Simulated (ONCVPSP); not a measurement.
**Pseudopotential generation, with input and output: Fm**

- system: fermium (Fm, Z = 100), core [Xe] 4f14 5d10, reference valence 5f12 6s2 6p6 7s2, valence charge 22.
- method: ONCV potential, PBE, scalar-relativistic, made with ONCVPSP 4.0.1

## The input
```
# ATOM AND REFERENCE CONFIGURATION
# atsym  z   nc   nv     iexc    psfile
  Fm 100.00   13    4        4      upf
#
#   n    l    f
    1    0    2.00
    2    0    2.00
    2    1    6.00
    3    0    2.00
    3    1    6.00
    3    2   10.00
    4    0    2.00
    4    1    6.00
    4    2   10.00
    4    3   14.00
    5    0    2.00
    5    1    6.00
    5    2   10.00
    5    3   12.00
    6    0    2.00
    6    1    6.00
    7    0    2.00
#
# PSEUDOPOTENTIAL AND OPTIMIZATION
# lmax
    3
#
#   l,   rc,      ep,       ncon, nbas, qcut
    0    2.40    0.00    4    7    5.30
    1    2.35    0.00    3    8    6.80
    2    2.30    0.26    4    7    3.90
    3    0.95    0.00    3    7   12.20
#
# LOCAL POTENTIAL
# lloc, lpopt,  rc(5),   dvloc0
    4    5    0.95    0.00
#
# VANDERBILT-KLEINMAN-BYLANDER PROJECTORs
# l, nproj, debl
    0    3    1.70
    1    1    2.40
    2    2    3.00
    3    2    1.30
#
# MODEL CORE CHARGE
# icmod, fcfact, rcfact
    4    0.45    0.00
#
# LOG DERIVATIVE ANALYSIS
# epsh1, epsh2, depsh
   -4.00    5.00    0.02
#
# OUTPUT GRID
# rlmax, drl
    6.00    0.01
#
# TEST CONFIGURATIONS
# ncnf
    4
# nvcnf
#   n    l    f
    4
    5    3   12.00
    6    0    2.00
    6    1    6.00
    7    0    1.00
#
    4
    5    3   12.00
    6    0    2.00
    6    1    6.00
    7    0    0.00
#
    4
    5    3   11.00
    6    0    2.00
    6    1    6.00
    7    0    0.00
#
    4
    5    3   10.00
    6    0    2.00
    6    1    6.00
    7    0    0.00
#
```

Run as:
```bash
oncvpsp.x < Fm.dat > Fm.out
```

## Output (extracts)
```
ONCVPSP  (Optimized Norm-Conservinng Vanderbilt PSeudopotential)
scalar-relativistic version 4.0.1

#   n    l    f        energy (Ha)
    1    0    2.00    -5.2549297E+03
    2    0    2.00    -1.0153378E+03
    2    1    6.00    -8.1376336E+02
    3    0    2.00    -2.6292653E+02
    3    1    6.00    -2.0810642E+02
    3    2   10.00    -1.6706010E+02
    4    0    2.00    -7.0082277E+01
    4    1    6.00    -5.2268917E+01
    4    2   10.00    -3.6629358E+01
    4    3   14.00    -2.0812459E+01
    5    0    2.00    -1.6068492E+01
    5    1    6.00    -1.0366895E+01
    5    2   10.00    -5.0159040E+00
    5    3   12.00    -1.8262801E-01
    6    0    2.00    -2.2074370E+00
    6    1    6.00    -9.1502513E-01
    7    0    2.00    -1.4871187E-01

Reference configufation results
  iterations    36
  all-electron total energy (Ha)   -3.47336485D+04

Begin loop to  construct optimized pseudo wave functions
and semi-local pseudopoentials for all angular momenta

   Wellstate for l =  0  n =  9
     eigenvalue =   1.5513
     asymptotic potential =   2.0513
     half-point radius =  5.2508

Calculating optimized projector #   1

 for l=   0

    Fraction of norm inside rc  0.989204
    Optimizing pswf for qcut=   5.30 a_B^-1,  ecut=  14.04 Ha
    Residual kinetic energy error=  7.38D-07 Ha

    Energy error per electron        Cutoff
         Ha          eV             Ha
         0.01000     0.27211        3.48
         0.00100     0.02721        7.90
         0.00010     0.00272       10.48
         0.00001     0.00027       12.23

Calculating optimized projector #   2

 for l=   0

    Fraction of norm inside rc  0.120231
    Optimizing pswf for qcut=   5.30 a_B^-1,  ecut=  14.04 Ha
    Residual kinetic energy error=  5.14D-06 Ha

    Energy error per electron        Cutoff
         Ha          eV             Ha
         0.01000     0.27211        2.79
         0.00100     0.02721        8.29
         0.00010     0.00272       11.17
         0.00001     0.00027       13.76

Calculating optimized projector #   3

 for l=   0

    Fraction of norm inside rc  0.135823
    Optimizing pswf for qcut=   5.30 a_B^-1,  ecut=  14.04 Ha
    Residual kinetic energy error=  6.17D-05 Ha

    Energy error per electron        Cutoff
         Ha          eV             Ha
         0.01000     0.27211        6.89
         0.00100     0.02721       11.04
         0.00010     0.00272       13.72
         0.00001     0.00027       21.20

Calculating optimized projector #   1

 for l=   1

    Fraction of norm inside rc  0.902342
    Optimizing pswf for qcut=   6.80 a_B^-1,  ecut=  23.10 Ha
    Residual kinetic energy error=  1.85D-08 Ha

    Energy error per electron        Cutoff
         Ha          eV             Ha
         0.01000     0.27211        5.06
         0.00100     0.02721       11.75
         0.00010     0.00272       15.36
         0.00001     0.00027       17.99

WARNING wellstate: moderately localized bound state found for n= 6 l=  2
WARNING scattering state with energy  0.05000000
WARNING will be used for the first projector

   Wellstate for l =  2  n =  6
     eigenvalue =   0.0500
     asymptotic potential =   0.5500
     half-point radius =  4.5738

   Wellstate for l =  2  n =  8
     eigenvalue =   3.0500
     asymptotic potential =   3.5500
     half-point radius =  3.6493

Calculating optimized projector #   1

 for l=   2

    Fraction of norm inside rc  0.422771
    Optimizing pswf for qcut=   3.91 a_B^-1,  ecut=   7.64 Ha
    Residual kinetic energy error=  1.38D-04 Ha

    Energy error per electron        Cutoff
         Ha          eV             Ha
         0.01000     0.27211        4.71
         0.00100     0.02721        6.37
         0.00010     0.00272        7.83
         0.00001     0.00027       13.39

Calculating optimized projector #   2

 for l=   2

    Fraction of norm inside rc  0.182900
    Optimizing pswf for qcut=   3.91 a_B^-1,  ecut=   7.64 Ha
    Residual kinetic energy error=  2.01D-03 Ha

    Energy error per electron        Cutoff
         Ha          eV             Ha
         0.01000     0.27211        6.88
         0.00100     0.02721        8.24
         0.00010     0.00272       32.80
         0.00001     0.00027       42.33

   Wellstate for l =  3  n =  6
     eigenvalue =   1.1174
     asymptotic potential =   1.6174
     half-point radius =  3.6032

Calculating optimized projector #   1

 for l=   3

    Fraction of norm inside rc  0.446164
    Optimizing pswf for qcut=  12.20 a_B^-1,  ecut=  74.47 Ha
    Residual kinetic energy error=  1.79D-03 Ha

    Energy error per electron        Cutoff
         Ha          eV             Ha
         0.01000     0.27211       64.35
         0.00100     0.02721       89.09
         0.00010     0.00272      249.10

Calculating optimized projector #   2

 for l=   3

    Fraction of norm inside rc  0.054396
    Optimizing pswf for qcut=  12.20 a_B^-1,  ecut=  74.47 Ha
    Residual kinetic energy error=  3.37D-04 Ha

    Energy error per electron        Cutoff
         Ha          eV             Ha
         0.01000     0.27211       54.32
         0.00100     0.02721       68.46
         0.00010     0.00272       95.46
         0.00001     0.00027      290.44

Construct Vanderbilt / Kleinmman-Bylander projectors

B matrix Hermiticity error, ll=   0
   1   2    2.3450E-04
   1   3    4.9333E-04
   2   3   -7.7555E-05

  Orthonormal projector coefficients  2.4921E+01  3.7568E+00  5.3679E-01

B matrix Hermiticity error, ll=   2
   1   2   -2.3626E-04

  Orthonormal projector coefficients  9.7104E+00  7.1372E-01

B matrix Hermiticity error, ll=   3
   1   2    2.6642E-04

  Orthonormal projector coefficients -2.9997E+02 -2.9152E+00

Model core correction analysis
  based on d2Exc/dn_idn_j

d2excae - all-electron derivatives

   -1.522750D-02   -1.435638D-02   -1.040173D-02   -1.726178D-03
   -1.435626D-02   -2.145655D-02   -1.659484D-02   -1.132881D-03
   -1.040158D-02   -1.659478D-02   -1.944163D-02   -3.335956D-03
   -1.725819D-03   -1.132640D-03   -3.334866D-03   -2.610481D-02

d2excps - pseudofunction derivatives with no core correction

   -2.572719D-02   -2.256213D-02   -1.390313D-02   -2.186734D-03
   -2.256163D-02   -2.619945D-02   -1.591904D-02   -1.621322D-03
   -1.390304D-02   -1.591881D-02   -1.938981D-02   -3.384085D-03
   -2.186387D-03   -1.620546D-03   -3.382993D-03   -2.614970D-02

rms 2nd derivative error    4.284748E-03

rmatch, rhocmatch    0.9063   19.9778

Coarse scan for minimum error
  matrix elements: rms 2nd-derivative errors (mHa)
  column index : amplitude prefactor to rhocmatch
  row index : scale prefactor to rmatch

         1.500  2.000  2.500  3.000  3.500  4.000  4.500  5.000  5.500  6.000

  1.0    3.536  3.386  3.254  3.141  3.044  2.959  2.883  2.813  2.749  2.689
  1.1    3.322  3.127  2.957  2.811  2.685  2.573  2.474  2.385  2.305  2.232
  1.2    3.085  2.845  2.641  2.469  2.322  2.198  2.093  2.004  1.929  1.867
  1.3    2.838  2.563  2.339  2.161  2.023  1.918  1.844  1.796  1.770  1.762
  1.4    2.601  2.313  2.102  1.961  1.879  1.846  1.853  1.889  1.947  2.020
  1.5    2.399  2.139  1.995  1.947  1.971  2.046  2.153  2.278  2.413  2.553
  1.6    2.264  2.089  2.066  2.147  2.291  2.466  2.655  2.848  3.037  3.222
  1.7    2.224  2.187  2.310  2.516  2.758  3.008  3.254  3.491  3.716  3.929
  1.8    2.293  2.417  2.674  2.979  3.291  3.592  3.875  4.140  4.386  4.615
  1.9    2.461  2.737  3.100  3.475  3.833  4.166  4.471  4.752  5.009  5.244

Nelder-Mead iteration
 converged in  32 steps
amplitude prefactor, scale prefactor
   31.4045    1.0051

Optimized Teter model core charge

d2excps - pseudofunction derivatives with core correction

   -1.636667D-02   -1.556086D-02   -1.235180D-02   -1.697620D-03
   -1.556083D-02   -1.648806D-02   -1.469006D-02   -9.257315D-04
   -1.235166D-02   -1.468993D-02   -1.915838D-02   -3.294514D-03
   -1.697259D-03   -9.254853D-04   -3.293422D-03   -2.609948D-02

rms 2nd derivative error    1.656780E-03

Pseudoatom total energy -164.797661

Diagnostic tests using Vanderbilt-Kleinman-Bylander pseudopotentials
  1 or more projectors used as specified by nproj input data

   l    rcore       rmatch      e in        delta e   norm test  slope test

   0   2.4030004   2.4759607  -2.2074370   0.0000013   1.0002138   1.0001961
   0   2.4030004   2.4759607  -0.1487119   0.0000006   1.0000223   1.0000176
   0   2.4030004   2.4759607   1.5512881   0.0000063   1.0002215   1.0002215

   1   2.3602603   2.4319229  -0.9150251  -0.0000008   0.9999980   0.9999999

   2   2.3044536   2.3744218   0.0500000   0.0000011   1.0000405   1.0000405
   2   2.3044536   2.3744218   3.0500000   0.0000632   1.0000817   1.0000817

   3   0.9507511   0.9796179  -0.1826280   0.0004590   1.0004166   1.0008768
   3   0.9507511   0.9796179   1.1173720   0.0011647   1.0001923   1.0001923

 Testing for bound ghosts
   n   l    E NL Schr. Eq   E Basis Diag.   E Cutoff

       0                       -9.573525     46.06  WARNING - GHOST(-)
   1   0       -2.207436       -2.207404     46.06
   2   0       -0.148711       -0.135934     46.06

       1                       -7.590029     40.19  WARNING - GHOST(-)
   2   1       -0.915026       -0.915006     40.19

   3   2       -0.018206        0.003528     48.41

       3                     -156.344816    326.66  WARNING - GHOST(-)
   4   3       -0.182169       -0.153445    326.66

 Testing for highly-localized positive-energy ghosts
       l    <radius>/rc     E Basis Diag.   E Cutoff

       2        0.273440        2.063083     48.41  WARNING - GHOST(+)

       3        0.849646       67.852837    326.66  WARNING - GHOST(+)

       3        0.506325      139.928996    326.66  WARNING - GHOST(+)

Test configuration 0

   n   l     f        eae           eps        diff
   1   0  2.0000-5254.92967512
   2   0  2.0000-1015.33784018
   2   1  6.0000 -813.76335592
   3   0  2.0000 -262.92652620
   3   1  6.0000 -208.10641914
   3   2 10.0000 -167.06009585
   4   0  2.0000  -70.08227655
   4   1  6.0000  -52.26891678
   4   2 10.0000  -36.62935792
   4   3 14.0000  -20.81245903
   5   0  2.0000  -16.06849230
   5   1  6.0000  -10.36689524
   5   2 10.0000   -5.01590398
   5   3 12.0000   -0.18262801   -0.18216902    4.59D-04
   6   0  2.0000   -2.20743700   -2.20743573    1.27D-06
   6   1  6.0000   -0.91502513   -0.91502589   -7.60D-07
   7   0  2.0000   -0.14871187   -0.14871132    5.54D-07

    Total energies and differences
      AE_ref= -3.47336485D+04  AE_tst= -3.47336485D+04  dif=  0.00D+00
      PS_ref= -1.64797661D+02  PS_tst= -1.64797661D+02  dif= -1.79D-12
      PSP excitation error=  1.79D-12

Test configuration 1

   n   l     f        eae           eps        diff
   1   0  2.0000-5255.18094973
   2   0  2.0000-1015.58821418
   2   1  6.0000 -814.01373605
   3   0  2.0000 -263.17612330
   3   1  6.0000 -208.35600928
   3   2 10.0000 -167.30970415
   4   0  2.0000  -70.33198841
   4   1  6.0000  -52.51864681
   4   2 10.0000  -36.87907963
   4   3 14.0000  -21.06209887
   5   0  2.0000  -16.31831408
   5   1  6.0000  -10.61691768
   5   2 10.0000   -5.26627206
   5   3 12.0000   -0.43355068   -0.43327960    2.71D-04
   6   0  2.0000   -2.45999570   -2.45971504    2.81D-04
   6   1  6.0000   -1.16690517   -1.16664142    2.64D-04
   7   0  1.0000   -0.35165283   -0.35163383    1.90D-05

    Total energies and differences
      AE_ref= -3.47336485D+04  AE_tst= -3.47334009D+04  dif=  2.48D-01
      PS_ref= -1.64797661D+02  PS_tst= -1.64549947D+02  dif=  2.48D-01
      PSP excitation error= -1.82D-04

Test configuration 2

   n   l     f        eae           eps        diff
   1   0  2.0000-5255.47234893
   2   0  2.0000-1015.87813076
   2   1  6.0000 -814.30365715
   3   0  2.0000 -263.46479675
   3   1  6.0000 -208.64466993
   3   2 10.0000 -167.59839379
   4   0  2.0000  -70.62082772
   4   1  6.0000  -52.80750920
   4   2 10.0000  -37.16792582
   4   3 14.0000  -21.35081681
   5   0  2.0000  -16.60726614
   5   1  6.0000  -10.90615093
   5   2 10.0000   -5.55597289
   5   3 12.0000   -0.72347468   -0.72351791   -4.32D-05
   6   0  2.0000   -2.75224464   -2.75165986    5.85D-04
   6   1  6.0000   -1.45659337   -1.45585674    7.37D-04

    Total energies and differences
      AE_ref= -3.47336485D+04  AE_tst= -3.47329368D+04  dif=  7.12D-01
      PS_ref= -1.64797661D+02  PS_tst= -1.64085464D+02  dif=  7.12D-01
      PSP excitation error= -4.80D-04

Test configuration 3

   n   l     f        eae           eps        diff
   1   0  2.0000-5256.06439108
   2   0  2.0000-1016.47919129
   2   1  6.0000 -814.90438196
   3   0  2.0000 -264.07516722
   3   1  6.0000 -209.25507415
   3   2 10.0000 -168.20856498
   4   0  2.0000  -71.22974253
   4   1  6.0000  -53.41604216
   4   2 10.0000  -37.77646599
   4   3 14.0000  -21.96037801
   5   0  2.0000  -17.21324790
   5   1  6.0000  -11.50834835
   5   2 10.0000   -6.15071074
   5   3 11.0000   -1.28039072   -1.27815055    2.24D-03
   6   0  2.0000   -3.29092304   -3.29943223   -8.51D-03
   6   1  6.0000   -1.95003181   -1.94918135    8.50D-04

    Total energies and differences
      AE_ref= -3.47336485D+04  AE_tst= -3.47319384D+04  dif=  1.71D+00
      PS_ref= -1.64797661D+02  PS_tst= -1.63089825D+02  dif=  1.71D+00
      PSP excitation error=  2.28D-03

Test configuration 4

psatom: WARNING lschvkbb convergence error n,l,iter=   4   3   3
ea(ii),et,emin,emax -1.821690E-01 -2.003859E-01 -2.003859E-01 -2.003859E-01
run_config: WARNING for fully non-local PS atom, stg. 1
 WARNING no output for configuration 5
```

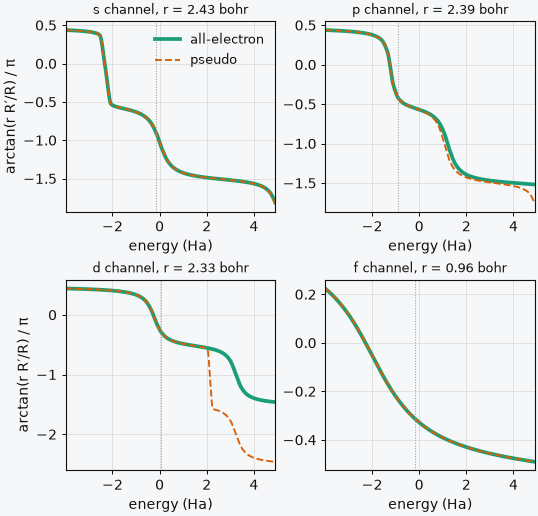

Fig. 1: Unwrapped phase arctan(r R′/R) in units of π against energy, all-electron (solid) and pseudo (dashed); the pseudo phase is matched to the all-electron one at the reference energy. Here R(r) is the radial function. A near-vertical step is a level narrower than the spacing of the points behind the curves. The dotted line marks the reference energy of the channel.

- Range over which the phases agree within 0.05 rad: s: up to about 4.9 Ha; p: up to about 0.5 Ha; d: up to about 2.0 Ha; f: over the whole range drawn.
- Ghost states: Going away from the reference energies, the phases part by more than π/2 in: d at about 2.1 Ha (above its reference energy, pseudo phase lower, at the flagged ghost). Such a step is either a state that only one of the two atoms has or an ordinary level shifted in energy. The separate test gives: GHOST(-) flagged for s at -260.5 eV, p at -206.5 eV, f at -4254.4 eV; GHOST(+) flagged for d at 56.1 eV (flags above 300 eV left out). The bound ghosts lie below the range of the plot.

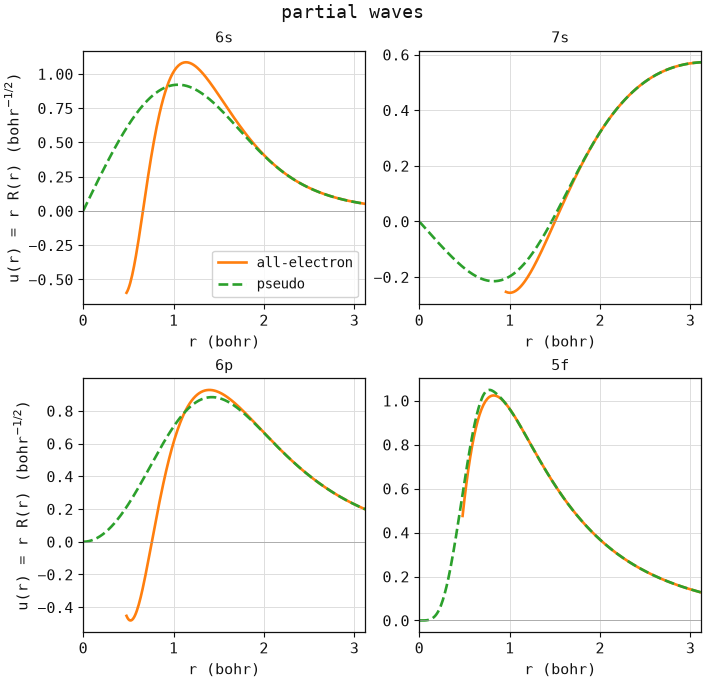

Fig. 2: All-electron valence functions (solid) with their pseudo partners (dashed). The innermost oscillations of some all-electron curves aren't drawn. Reference configuration 5f12 6s2 6p6 7s2.

- Matching radii: 6s at 2.40 bohr; 7s at 2.40 bohr; 6p at 2.35 bohr; 5f at 0.95 bohr. The curves merge smoothly, so the plot gives these only roughly.
- Nodes of the pseudo-waves: 6s has no node; 7s has a node at about 1.5 bohr; 6p has no node; 5f has no node. A node in 7s is expected, since a lower shell of the same l is also in the valence and the two must stay orthogonal. The potential isn't sound: its ghost test gives GHOST(-) flagged for s at -260.5 eV, p at -206.5 eV, f at -4254.4 eV; GHOST(+) flagged for d at 56.1 eV (flags above 300 eV left out).

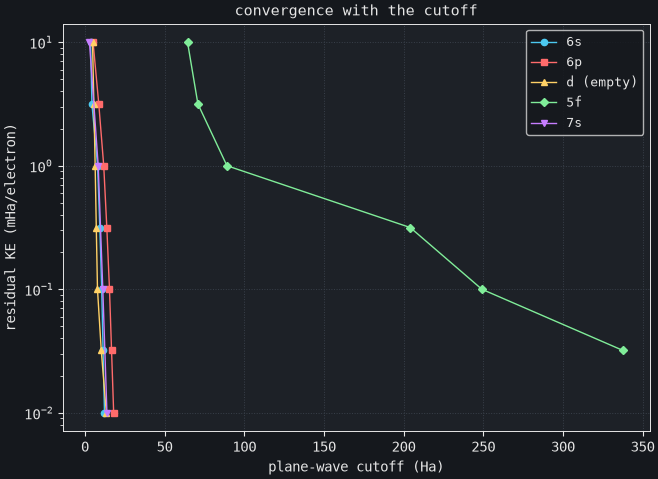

Fig. 3: Residual kinetic energy of the pseudo-waves (the first of each channel, and further valence shells) beyond the plane-wave cutoff, as the generator prints it.

- Hardest wave at 1 mHa per electron: 5f, with rc = 0.95 bohr and qcut = 12.2 1/bohr. The optimisation minimises, but can't always remove, the kinetic energy above qcut²/2 = 74.4 Ha, and a larger rc would as a rule soften the wave at some cost in transferability.
- Cutoffs for the occupied states: 89 Ha for 1 mHa and 249 Ha for 0.1 mHa per electron. The first is set by 5f.
- Cutoffs for 1 mHa per electron: 5f: 89 Ha; 6p: 12 Ha; 7s: 8.3 Ha; 6s: 7.9 Ha; d (empty): 6.4 Ha.

## Key numbers

- outcome: generated, with a ghost state
- cutoffs needed: 89 Ha and 249 Ha (the cutoffs at which the residual kinetic energy of the hardest occupied pseudo-wave falls to 1 and 0.1 mHa per electron)
- ghost test: GHOST(-) flagged for s at -260.5 eV, p at -206.5 eV, f at -4254.4 eV; GHOST(+) flagged for d at 56.1 eV (flags above 300 eV left out)
- configuration tests: 1 of 4 tests not solved
- rms error of d²Exc/dni dnj: 4.28 mHa without and 1.66 mHa with the model core
- largest excitation error among the tests solved: +62 meV (all-electron minus pseudo) for 5f11 6s2 6p6 7s0
- clearest signs, in the scattering phases, of states that the all-electron atom lacks: d near 2.1 Ha
- range over which the phases arctan(r R′/R) at the test radius agree within 0.05 rad (a looser test near the poles than one of phase shifts): s: up to about 4.9 Ha; p: up to about 0.5 Ha; d: up to about 2.0 Ha; f: over the whole range computed
- hardware: 1 CPU thread, shared host
- wall time: 10 s

## Remarks

The potential has a bound ghost state, so it can't be used as it stands. Warnings of the program, in the generation or the tests: wellstate: moderately localized bound state found for n= 6 l= 2; psatom: WARNING lschvkbb convergence error n,l,iter= 4 3 3.
